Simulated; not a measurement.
# States layer by layer in three layers of 1T-ZrS₂

The density of states of three layers of 1T-ZrS₂, projected onto the atoms of each layer (PBE-D3(BJ), 18 × 18 k-points in the plane). Symbols along the top name the layers, the dashed line is the valence edge. The brightest or darkest 1 % of values share one colour.

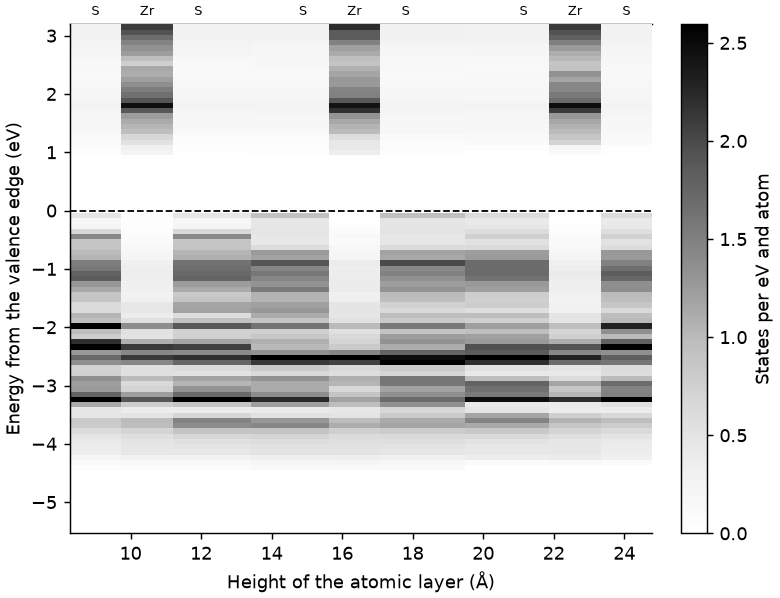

On this mesh of k-points the gap is 0.90 eV, and no layer has states in it. In the top 1 eV of the valence band five of the S layers have the most states per atom (0.85 per eV), in the lowest 1 eV of the conduction band the Zr layers at 10.5, 16.3 and 22.6 Å (1.07). Only some of the empty bands were computed, so the map stops below the last of them and may lack states near its top.

Cost of the run (SCF, bands and DOS, PBE-D3(BJ), ZrS2, 9 atoms, k-mesh 18×18×1, cutoff 420 eV): 36 s of wall time on 4 threads of Arm Neoverse V1, shared host.
